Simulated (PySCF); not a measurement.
**CH8O2PSi3 (SMILES O=CO[SiH]P([SiH3])[SiH3]) (doublet): density, localisation and related maps**

Input file:

```
{"job": {"kind": "epr", "basis": "pcH-1"}, "charge": 0, "multiplicity": 2}
O      1.900712     1.529717    -0.695821
C      2.742992     0.885551    -0.125505
O      2.584085    -0.262958     0.453526
Si     1.175372    -1.186051     0.586171
P     -0.561699     0.162689     0.769126
Si    -2.214084    -1.328433     0.740342
Si    -0.727641     1.263743    -1.190153
H      3.788158     1.236744    -0.040132
H      1.545494    -1.765199     1.883657
H     -1.903437    -2.299642     1.787189
H     -2.335583    -2.019185    -0.544166
H     -3.445368    -0.602471     1.041285
H      0.004761     0.567568    -2.241952
H     -0.393892     2.653996    -0.934743
H     -2.164286     1.171921    -1.510735
```

Launched as:

```sh
OMP_NUM_THREADS=1 python probes_run.py task.json out
```

Geometry: GFN2-xTB.

All numbers below come from UKS B3LYP, pcH-1 on C H O P Si, non-relativistic, mean-field spin-orbit, GIAO in PySCF 2.14.0, density-fitted response routines.

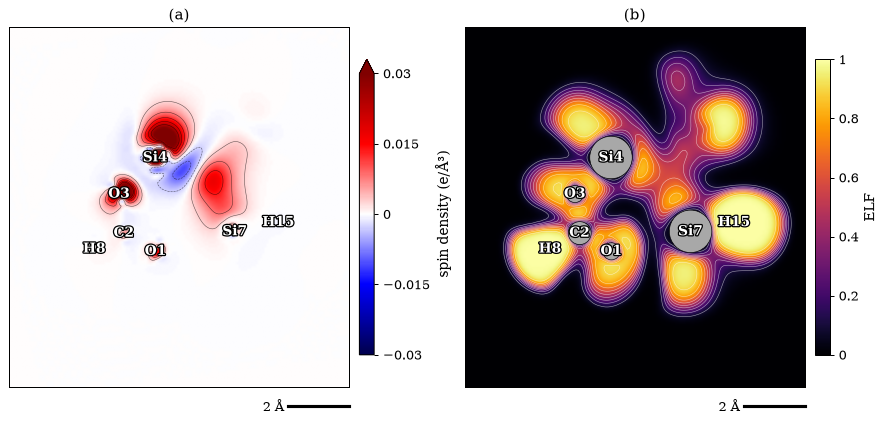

Figure 1. (a) spin density; (b) ELF on the plane of atoms C2, O3 and Si4. Grey discs cover the atomic cores in the ELF map.

### What does the map show?

- The plane passes through O, C, Si and H nuclei.
- C–O (1.20 Å): the ELF peaks at about 0.85 between the atoms: a short, multiple covalent bond.
- Si–O (1.69 Å): the ELF peaks at about 0.85 between the atoms: a polar covalent bond.
- C–H (1.11 Å): the ELF climbs to about 1 towards the hydrogen, as it does in any bond to H (a covalent bond by its length).
- C–O (1.30 Å): the ELF peaks at about 0.85 between the atoms (a polar covalent bond).
- Si–H (1.47 Å): the ELF climbs to about 1 towards the hydrogen.
- The ELF also peaks beside O1 and O3, away from the bonds: non-bonding electrons, paired or unpaired.
- The unpaired spin (1 electron) lies mostly on Si4 (about 0.6) and P5 (about 0.2), in electrons by Hirshfeld's partition.

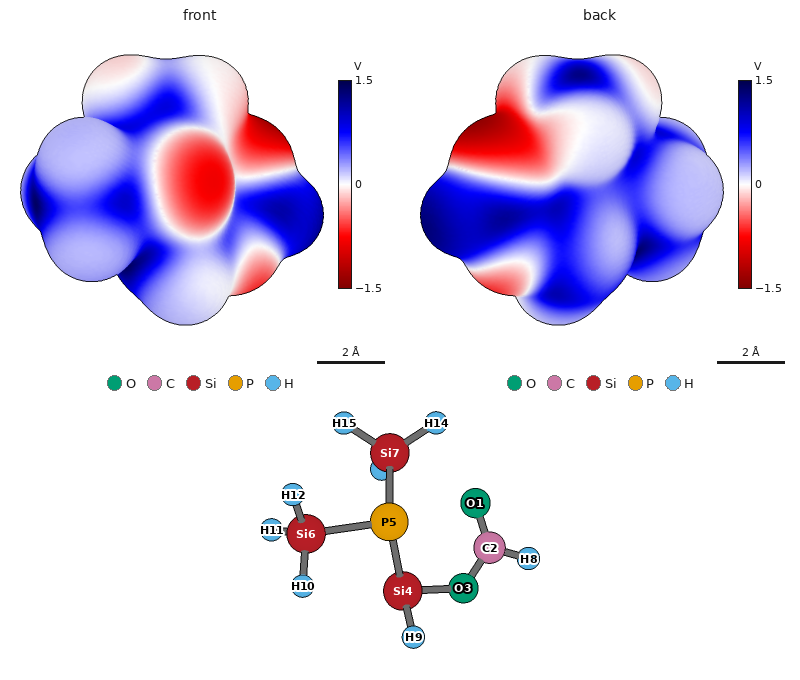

Figure 2. The molecular electrostatic potential painted on the density surface at 0.002 e/bohr³, seen from the front and from behind; the colour scale runs from red (negative) to blue (positive). The bare structure is drawn below in the same view.

### Describe the electrostatic potential map.

The most negative region (about −1.3 V) lies over O1, the most positive (about +1.3 V) over Si4 and Si6. O1 is a likely acceptor of a hydrogen bond.

Timing: the PySCF run behind this (15 atoms in its input) needed 4.3 min (wall time) on one thread of Intel Xeon at 2.5 GHz, with a peak memory of 1.1 GiB. The host was shared with other jobs, which can slow a run.
